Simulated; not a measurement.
Run report: CaAl3Mo, single-point calculation

CaAl3Mo (Pm-3m, 5 atoms in the cell), computed with DFT, PBE, plane waves, PAW, no spin polarisation.

The structure was built on a prototype by a generator; it need not be a known phase. Figures and captions count atoms from 1; the log counts them from 0 in places.

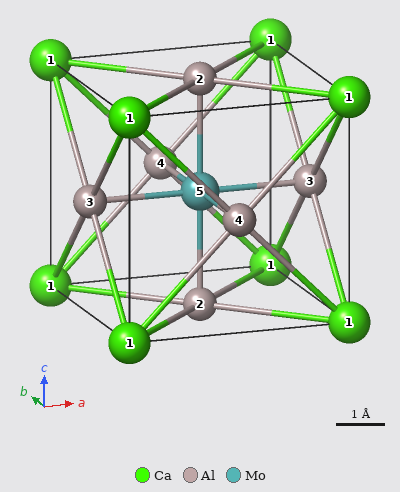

**Figure 1.** The structure as given in the input (ball-and-stick view of the cell of the calculation, seen slightly off an axis; atoms are numbered from 1 in the order of the input). An atom can appear more than once, as a periodic image.

The input
```yaml
crystal:
  lattice:
    - [4.8823181238, 0.0, 0.0]
    - [0.0, 4.8823181238, 0.0]
    - [0.0, 0.0, 4.8823181238]
  atoms:
    - { symbol: Ca, position: [0.0, 0.0, 0.0] }
    - { symbol: Al, position: [0.5, 0.5, 0.0] }
    - { symbol: Al, position: [0.0, 0.5, 0.5] }
    - { symbol: Al, position: [0.5, 0.0, 0.5] }
    - { symbol: Mo, position: [0.5, 0.5, 0.5] }
basis:
  ecutwfc: "350 eV"
kpoints:
  mp_grid: { grid: [8, 8, 8] }
hamiltonian:
  xc: pbe
scf:
  occupations: { method: gaussian, width: 0.1 }
  lower_state_search: "off"
output:
  forces: true
  eigenvalues: true
  stress: true
```

Run as:
```bash
dft run input.yaml --threads 1 --pin off --max-ram 2560MiB --backend cpu --events-out ev --progress --plain --runs-dir out
```

Output
```
Warning: basis.ecutwfc = 350 eV is below the records' recommended 420 eV, and the density's cutoff is lower with it unless basis.ecutrho_ratio is high enough to keep the records' density cutoff: compare with a run at a higher cutoff
Engine: dft, aarch64-unknown-linux-gnu
Pseudopotentials: kind: paw
Pseudopotential: Ca, paw, valence charge 10, recommended cutoff 420 eV (normal), Ca.paw
Pseudopotential: Al, paw, valence charge 3, recommended cutoff 420 eV (normal), Al.paw
Pseudopotential: Mo, paw, valence charge 14, recommended cutoff 420 eV (normal), Mo.paw
Functional definition: PBE
  parameter kappa = 0.804
  parameter beta = 0.06672455060314922
  exchange = pbe_x(kappa = kappa, mu = beta*pi^2/3)
  correlation = pbe_c(beta = beta)
Crystal: 5 atoms, lattice volume = 116.380 Å³
Basis set: ecut = 350 eV, 1743 PW (Γ), exchange–correlation on 60×60×60 points (8 copies of the dense FFT grid, shifted against one another)
Bands: 22, of which v1, the nominal top of the filled ones, is band 17 counted from 1 (16 counted from 0)
Symmetry: 48 space group operations
Space group: Pm-3m (ITA 221), of the structure as read, at distance tolerance 4.9e-5 Å
k-points: 35 of 512
Non-local potential: Ca, projectors of the file, l = 0: 3, l = 1: 2, l = 2: 2
Non-local potential: Al, projectors of the file, l = 0: 2, l = 1: 2, l = 2: 1
Non-local potential: Mo, projectors of the file, l = 0: 3, l = 1: 2, l = 2: 2, l = 3: 1
PAW form: soft (Blöchl's): semilocal exchange-correlation on the pseudo side does not see the compensation charge
PAW one-centre angular grid: Ca, 110 points (default); XC on 64 Gauss nodes
PAW one-centre angular grid: Al, 110 points (default); XC on 64 Gauss nodes
PAW one-centre angular grid: Mo, 590 points (default); XC on 64 Gauss nodes
Initial density: superposition of atomic densities (neutral atoms: chi_scale 0, normalization atom), corrected by the library's trained network
Initial wavefunctions: pseudopotential atomic-orbital guess
Functional: x = pbe(κ = 0.804, μ = 0.2195149727645171), c = pbe(β = 0.06672455060314922)
SCF iter   1: F=—  HF=-8385.220163 eV  |F-HF|=—  |Δ(HF+E_count)|=         —  Δρ=5.33e-3  dr2=1.00e-1  ethr=1.77e-3  ⟨swp⟩=7.9  Hψ=4450  notcnv=0
preconditioner: auto → Kerker (q_TF=auto, 2.211 Å⁻¹)  [metal: Δε(μ)=0.046 eV  Ē_g=4.685 eV  σ=0.100 eV  W_gap=0.25  n_scr=18 (ndim 8)  ℏωp=14.2 eV  f_vac=0.000  D(μ)=2.39/eV (n_scr^D=18)]
SCF iter   2: F=—  HF=-8385.213010 eV  |F-HF|=—  |Δ(HF+E_count)|=   7.15e-3  Δρ=2.68e-3  dr2=2.71e-2  ethr=3.03e-4  ⟨swp⟩=1.0  Hψ=1051  notcnv=0  defer=1
SCF iter   3: F=—  HF=-8385.211380 eV  |F-HF|=—  |Δ(HF+E_count)|=   1.63e-3  Δρ=7.21e-4  dr2=1.00e-3  ethr=8.22e-5  ⟨swp⟩=2.1  Hψ=905  notcnv=0  defer=6
SCF iter   4: F=—  HF=-8385.211291 eV  |F-HF|=—  |Δ(HF+E_count)|=   8.90e-5  Δρ=3.05e-4  dr2=3.68e-4  ethr=3.05e-6  ⟨swp⟩=2.0  Hψ=988  notcnv=0  defer=6
SCF iter   5: F=—  HF=-8385.211238 eV  |F-HF|=—  |Δ(HF+E_count)|=   5.27e-5  Δρ=4.27e-5  dr2=4.08e-6  ethr=1.12e-6  ⟨swp⟩=2.1  Hψ=860  notcnv=0  defer=6
SCF iter   6: F=—  HF=-8385.211775 eV  |F-HF|=—  |Δ(HF+E_count)|=   5.37e-4  Δρ=1.12e-5  dr2=2.40e-7  ethr=1.24e-8  ⟨swp⟩=2.0  Hψ=1070  notcnv=0  defer=29
SCF iter   7: F=-8385.211775 eV  HF=-8385.211775 eV  |F-HF|=1.45e-9  |Δ(HF+E_count)|=   6.30e-9  Δρ=2.43e-6  dr2=7.90e-9  ethr=3.03e-10  ⟨swp⟩=8.7  Hψ=3868  notcnv=0
SCF 1 converged in 7 iterations: F = -8385.211775 eV  dr2 = 7.90e-9
  greatest PAW one-centre occupation: 0.999 electrons in one spin orbital (limit 2), on the Mo atom at site 4 (counted from 0), in its partial waves of l = 0
SCF converged after 7 iterations
Free energy (F): -8385.211775 eV
Harris-Foulkes:  -8385.211775 eV  (|F-HF|=1.45e-9)
Internal energy: -8385.200360 eV  (E = F + TS)
E sigma→0 (E₀):  -8385.206068 eV
Entropy (-TS):   -0.011415 eV (-2.283 meV/atom)
Fermi energy:    7.141505 eV
--- Per-component energies (eV) ---
  E_band       = -351.488696
  E_kinetic    = 784.474879
  E_local      = -2510.766363  (includes V_loc(G=0)·N_el)
  E_nonlocal   = 241.737246
  E_hartree    = 918.808344
  E_xc         = -437.109735
  E_vxc        = -483.177165  (∫ρ·V_xc dr)
  E_paw        = -5463.096032  (= ΣΔE_a)
  E_vpaw       = -221.372837  (= ΣTr[D̂ρ^β])
  E_aug_tail   = 0.000076  (compensation charges beyond the density's cutoff)
  E_ewald      = -1919.248776
  E_smearing   = -0.011415  (= −TS)
  E_closure    = 0.000000  (closes the sum)
  Σ components = -8385.211775   (vs F -8385.211775, Δ=0.00e0)
--- Forces (eV/Å), atoms counted from 1 ---
  atom   1  Ca    -0.00000000    -0.00000000    -0.00000000
  atom   2  Al     0.00000000     0.00000000     0.00000000
  atom   3  Al     0.00000000     0.00000000    -0.00000000
  atom   4  Al    -0.00000000    -0.00000000    -0.00000000
  atom   5  Mo     0.00000000    -0.00000000    -0.00000000
  max |Σ_I F_I| component: 5.24e-29 eV/Å
--- Stress (GPa, compression-positive) ---
       -0.032577       0.000000       0.000000
        0.000000      -0.032577       0.000000
        0.000000       0.000000      -0.032577
  P = ⅓ Tr σ = -0.0326 GPa (-0.326 kbar)
--- Band table (eV; the first three rows and the last of 35) ---
  k-point 0: bands = ["-52.4713", "-34.6196", "-26.6911", "-26.6911", "-26.6911", "-15.6056", "-15.6056", "-15.6056", "-0.3031", "3.2488", "3.2488", "6.1933", "6.1933", "6.1933", "6.5990", "6.5990", "6.5990", "8.4977", "8.4977", "9.3229", "10.1354", "10.1354"]
  k-point 1: bands = ["-52.4712", "-34.6195", "-26.6920", "-26.6911", "-26.6911", "-15.6067", "-15.6056", "-15.6056", "-0.2029", "3.1659", "3.2897", "5.8999", "6.0865", "6.0865", "6.6204", "6.6474", "6.6474", "8.2513", "8.6640", "9.7225", "10.0181", "10.0181"]
  k-point 2: bands = ["-52.4711", "-34.6195", "-26.6944", "-26.6911", "-26.6911", "-15.6094", "-15.6053", "-15.6053", "0.0852", "2.8401", "3.3957", "5.5603", "5.9075", "5.9075", "6.6741", "6.6771", "6.6771", "7.7518", "8.8926", "9.9807", "10.1084", "10.1084"]
  k-point 34: bands = ["-52.4703", "-34.6190", "-26.6977", "-26.6977", "-26.6977", "-15.6113", "-15.6113", "-15.6113", "3.3436", "3.3436", "3.3436", "4.2720", "4.2954", "4.2954", "4.2954", "5.8507", "5.8507", "8.2096", "9.5960", "9.5960", "9.5960", "10.5452"]
```

Summary

| quantity | value |
| --- | --- |
| outcome | converged |
| space group (tolerance 0.01 Å) | Pm-3m (221) |
| electrons treated | 33 |
| free energy | −8385.2118 eV |
| Fermi energy | 7.142 eV |
| gap on the k-point mesh | none (metallic) |
| pressure | −0.03 GPa |
| largest force (length of the vector) | under 0.001 eV/Å |
| hardware | 1 thread of Arm Neoverse V1, 24 GiB of memory available, shared host |
| wall time | 3.9 s |
| peak memory | 0.35 GiB |

Settings chosen away from the usual ones: scf.lower_state_search set to off; basis.ecutwfc set to 350 eV (from 420). These settings are looser than, or depart from, a standard set-up, so the numbers are not reference values for this system. The program warns: the cutoff is below the recommended one.
